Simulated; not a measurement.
**Single-point calculation, with input and output: Al₂P₃**

Al₂P₃ (R-3m, 5 atoms in the cell), computed with DFT PBE, scalar-relativistic, plane waves, PAW, no spin polarisation.

The structure was made by swapping elements on the sites of another compound; it need not be a known phase. It belongs to a series of runs on one base structure; here: tetradymite type (R-3m, No. 166). Figures and captions count atoms from 1; the log counts them from 0 in places.

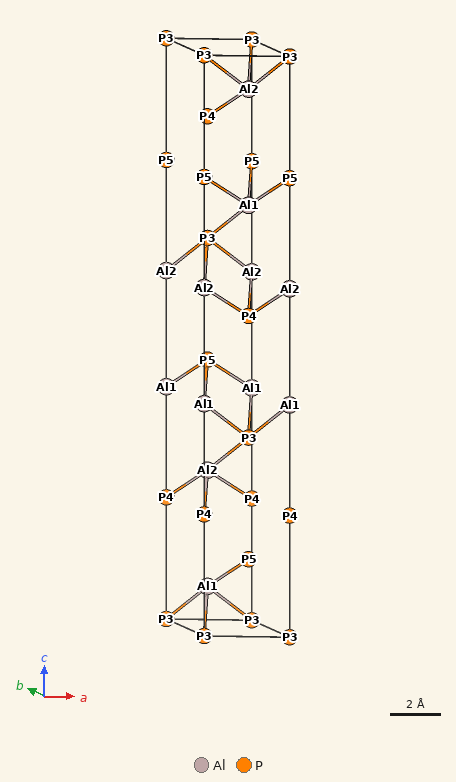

Fig. 1: The input geometry (ball-and-stick view of the cell 3 times as large as that of the calculation, set on its symmetry axes, seen slightly off an axis; atoms are numbered from 1 in the order of the input).

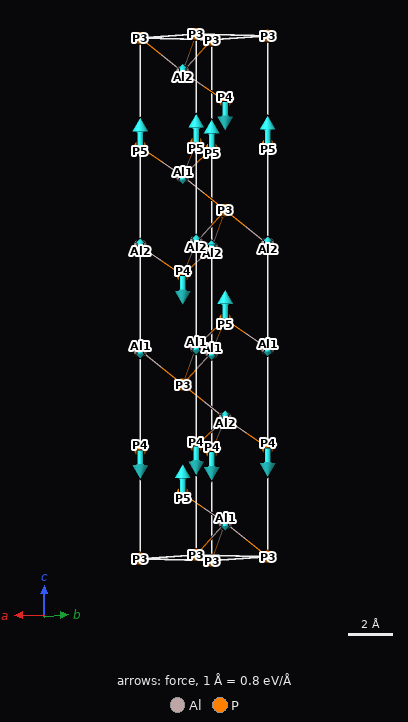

Fig. 2: Forces on the atoms as teal arrows (ball-and-stick view of the cell 3 times as large as that of the calculation, set on its symmetry axes, seen at an oblique angle; atoms are numbered from 1 in the order of the input). The largest act on P4, P5 (1.14 eV/Å). The geometry is not a stationary point of this energy.

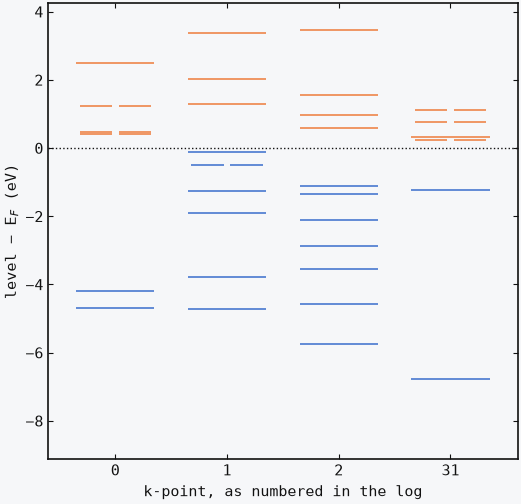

Fig. 3: Kohn–Sham levels near the Fermi level (dotted) at the few k-points that the log prints; levels within 0.02 eV of each other stand side by side. The system is metallic on the full mesh.

The input and output of the run follow.

**The input**
```yaml
crystal:
  lattice:
    - [1.7285000421, 0.9979499646, 8.0124744867]
    - [-1.7285000421, 0.9979499646, 8.0124744867]
    - [0.0, -1.9958999292, 8.0124744867]
  atoms:
    - { symbol: Al, position: [0.4, 0.4, 0.4] }
    - { symbol: Al, position: [0.6, 0.6, 0.6] }
    - { symbol: P, position: [0.0, 0.0, 0.0] }
    - { symbol: P, position: [0.2095, 0.2095, 0.2095] }
    - { symbol: P, position: [0.7905, 0.7905, 0.7905] }
basis:
  ecutwfc: 420
kpoints:
  mp_grid: { grid: [6, 6, 6] }
hamiltonian:
  xc: pbe
scf:
  occupations: { method: gaussian, width: 0.1 }
  lower_state_search: "off"
output:
  forces: true
  stress: true
  eigenvalues: true
```

Launched with:
```bash
dft run input.yaml --threads 1 --pin off --max-ram 2560MiB --backend cpu --events-out ev --progress --plain --runs-dir out
```

**What the program printed**
```
basis.fft_grid_basis auto: the FFT boxes are laid along the combinations [[1, 0, -1], [0, 1, -1], [0, 0, 1]] of the cell's own vectors, 3.457, 3.457 and 8.257 Å long. The dense box has 24×24×60 points. Along the cell's own vectors, as sized, it would have 60×60×60, 6.25 times as many. Of the 12 symmetry operations that the crystal satisfies within crystal.symmetry.tolerance (time reversal apart; of a slab, those that keep its plane) the dense box along the cell's own vectors carries 12, and the one as laid loses 8 of those. basis.fft_grid_basis: typed keeps the cell's own vectors: state it where this run's energies or levels are differenced outside the engine with another run's, or held beside a run that keeps those vectors.
Engine: dft, x86_64-unknown-linux-gnu
Pseudopotentials: kind: paw
Pseudopotential: Al, paw, valence charge 3, recommended cutoff 420 eV (normal), Al.paw
Pseudopotential: P, paw, valence charge 5, recommended cutoff 420 eV (normal), P.paw
Functional definition: PBE
  parameter kappa = 0.804
  parameter beta = 0.06672455060314922
  exchange = pbe_x(kappa = kappa, mu = beta*pi^2/3)
  correlation = pbe_c(beta = beta)
Crystal: 5 atoms, lattice volume = 82.927 Å³
Basis set: ecut = 420 eV, 1599 PW (Γ), FFT grids on a1−a3, a2−a3, a3, exchange–correlation on 48×48×120 points (8 copies of the dense FFT grid, shifted against one another)
Bands: 16, of which v1, the nominal top of the filled ones, is band 11 counted from 1 (10 counted from 0)
Symmetry: 12 space group operations
Space group: R-3m (ITA 166), of the structure as read, at distance tolerance 4.4e-5 Å
k-points: 32 of 216
Non-local potential: Al, projectors of the file, l = 0: 2, l = 1: 2, l = 2: 1
Non-local potential: P, projectors of the file, l = 0: 2, l = 1: 2, l = 2: 2
PAW form: soft (Blöchl's): semilocal exchange-correlation on the pseudo side does not see the compensation charge
PAW one-centre angular grid: Al, 110 points (default); XC on 64 Gauss nodes
PAW one-centre angular grid: P, 110 points (default); XC on 64 Gauss nodes
Initial density: superposition of atomic densities (neutral atoms: chi_scale 0, normalization atom), corrected by the library's trained network
Initial wavefunctions: pseudopotential atomic-orbital guess
Functional: x = pbe(κ = 0.804, μ = 0.2195149727645171), c = pbe(β = 0.06672455060314922)
SCF iter   1: F=—  HF=-3341.973906 eV  |F-HF|=—  |Δ(HF+E_count)|=         —  Δρ=2.38e-3  dr2=9.03e-3  ethr=1.77e-3  ⟨swp⟩=8.0  Hψ=3719  notcnv=0
preconditioner: auto → Kerker (q_TF=auto, 2.170 Å⁻¹)  [metal: Δε(μ)=0.056 eV  Ē_g=8.432 eV  σ=0.100 eV  W_gap=0.30  n_scr=16 (ndim 8)  ℏωp=18.7 eV  f_vac=0.000  D(μ)=1.37/eV (n_scr^D=4)]
SCF iter   2: F=—  HF=-3341.972516 eV  |F-HF|=—  |Δ(HF+E_count)|=   1.39e-3  Δρ=1.24e-3  dr2=1.88e-3  ethr=4.30e-5  ⟨swp⟩=2.1  Hψ=887  notcnv=0  defer=1
SCF iter   3: F=—  HF=-3341.972294 eV  |F-HF|=—  |Δ(HF+E_count)|=   2.22e-4  Δρ=3.09e-4  dr2=8.13e-5  ethr=8.97e-6  ⟨swp⟩=2.7  Hψ=771  notcnv=0  defer=1
SCF iter   4: F=—  HF=-3341.972305 eV  |F-HF|=—  |Δ(HF+E_count)|=   1.12e-5  Δρ=6.41e-5  dr2=3.82e-6  ethr=3.87e-7  ⟨swp⟩=2.1  Hψ=763  notcnv=0  defer=1
SCF iter   5: F=—  HF=-3341.972306 eV  |F-HF|=—  |Δ(HF+E_count)|=   8.14e-7  Δρ=1.14e-5  dr2=1.13e-7  ethr=1.82e-8  ⟨swp⟩=2.1  Hψ=796  notcnv=0  defer=1
SCF iter   6: F=-3341.972306 eV  HF=-3341.972306 eV  |F-HF|=8.23e-10  |Δ(HF+E_count)|=   3.85e-8  Δρ=1.80e-6  dr2=3.70e-9  ethr=4.76e-10  ⟨swp⟩=8.8  Hψ=2874  notcnv=0
SCF 1 converged in 6 iterations: F = -3341.972306 eV  dr2 = 3.70e-9
  greatest PAW one-centre occupation: 0.815 electrons in one spin orbital (limit 2), on the P atom at site 4 (counted from 0), in its partial waves of l = 0
SCF converged after 6 iterations
Free energy (F): -3341.972306 eV
Harris-Foulkes:  -3341.972306 eV  (|F-HF|=8.23e-10)
Internal energy: -3341.965285 eV  (E = F + TS)
E sigma→0 (E₀):  -3341.968795 eV
Entropy (-TS):   -0.007020 eV (-1.404 meV/atom)
Fermi energy:    7.796548 eV
--- Per-component energies (eV) ---
  E_band       = 57.143605
  E_kinetic    = 256.599828
  E_local      = -115.169185  (includes V_loc(G=0)·N_el)
  E_nonlocal   = 122.258138
  E_hartree    = 31.888785
  E_xc         = -263.896955
  E_vxc        = -240.357333  (∫ρ·V_xc dr)
  E_paw        = -2642.751392  (= ΣΔE_a)
  E_vpaw       = -29.965701  (= ΣTr[D̂ρ^β])
  E_aug_tail   = 0.000005  (compensation charges beyond the density's cutoff)
  E_ewald      = -730.894509
  E_smearing   = -0.007020  (= −TS)
  E_closure    = -0.000000  (closes the sum)
  Σ components = -3341.972306   (vs F -3341.972306, Δ=0.00e0)
--- Forces (eV/Å), atoms counted from 1 ---
  atom   1  Al     0.00000000    -0.00000000    -0.32662956
  atom   2  Al     0.00000000     0.00000000     0.32662956
  atom   3  P      0.00000000     0.00000000     0.00000000
  atom   4  P     -0.00000000     0.00000000    -1.14186337
  atom   5  P     -0.00000000    -0.00000000     1.14186337
  max |Σ_I F_I| component: 1.85e-17 eV/Å
--- Stress (GPa, compression-positive) ---
        4.258892      -0.000000       0.000000
       -0.000000       4.258892      -0.000000
        0.000000      -0.000000      -2.941909
  P = ⅓ Tr σ = 1.8586 GPa (18.586 kbar)
--- Band table (eV; the first three rows and the last of 32) ---
  k-point 0: bands = ["-5.4261", "-3.6400", "-3.2691", "3.1118", "3.5881", "8.2035", "8.2035", "8.2762", "8.2762", "9.0170", "9.0170", "10.2829", "12.5682", "12.5682", "12.6049", "13.0154"]
  k-point 1: bands = ["-5.0233", "-3.3749", "-2.8257", "3.0671", "4.0245", "5.8877", "6.5281", "7.2901", "7.2950", "7.6773", "9.0799", "9.8252", "11.1615", "12.6113", "13.7742", "13.8347"]
  k-point 2: bands = ["-3.8738", "-2.5792", "-1.8295", "2.0553", "3.2295", "4.2431", "4.9228", "5.6779", "6.4480", "6.6770", "8.3749", "8.7559", "9.3416", "11.2710", "12.9470", "13.0287"]
  k-point 31: bands = ["-4.9563", "-4.8805", "-1.9798", "1.0128", "6.5680", "8.0354", "8.0354", "8.1326", "8.5519", "8.5519", "8.9013", "8.9013", "12.3350", "13.0263", "13.0263", "13.4887"]
```

**Key numbers**

| quantity | value |
| --- | --- |
| outcome | converged |
| space group (tolerance 0.01 Å) | R-3m (166) |
| electrons treated | 21 |
| free energy | −3341.9723 eV |
| Fermi energy | 7.797 eV |
| gap on the k-point mesh | none (metallic) |
| pressure | 1.86 GPa |
| largest force (length of the vector) | 1.142 eV/Å |
| hardware | 1 thread of Intel Xeon (Granite Rapids), 192 GiB of memory available, shared host |
| wall time | 1.2 s |
| peak memory | 0.36 GiB |
